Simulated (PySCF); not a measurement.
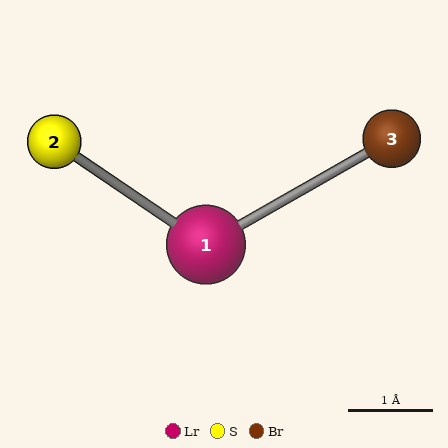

Orthographic view. Depth is shown by fading: the farther an atom, the more it takes the colour of the background. Charge 0, singlet. The geometry was computed by an optimisation with PBE0/RSC97/def2-TZVP with core potentials.

Give the geometry as a Z-matrix, atoms in numerical order, with these reference atoms: 2 to 1; 3 to 1, 2.

```
Lr 
S    1   2.286
Br   1   2.578   2   112.9
```

The search tried a few shapes and spins; others may lie lower.

Run time: the run behind this (3 atoms in its input) took 2.7 min (wall time) on 8 threads (processor not recorded).
